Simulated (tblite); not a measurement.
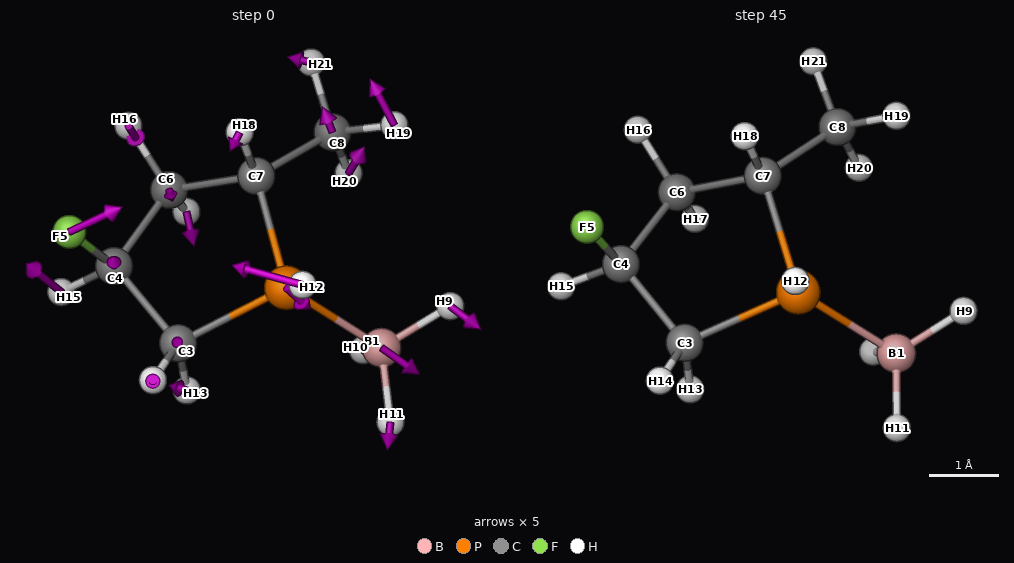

The structure of C$_{5}$H$_{13}$BFP before (left) and after (right) a relaxation, at one scale. The purple arrows give the displacements, 5 times their true length.

A ball-and-stick model, seen at a tilt.

Theory: GFN2-xTB geometry optimisation, gas phase in tblite. 

> Summarise the run.

The energy falls by 8.00 kcal/mol in 45 geometry steps. The largest move after the best rigid fit is that of an H atom, 0.23 Å. By element the largest moves are H 0.23 Å, F 0.19 Å, B 0.14 Å, P 0.13 Å, C 0.08 Å. Some distances before and after: C–P 1.806 → 1.869 Å, C–H 1.120 → 1.089 Å, C–P 1.820 → 1.851 Å, C–F 1.399 → 1.383 Å. Among the angles between lasting bonds that change: B–P–H 111.9° → 122.4°, C–P–H 110.4° → 100.0°, C–P–H 110.6° → 100.4°.

The GFN2-xTB geometry optimisation behind this (21 atoms in its input) took 0.36 s of wall time on one thread of Arm Neoverse V1, with a peak memory of 0.18 GiB. The host was shared, so the time is rough.
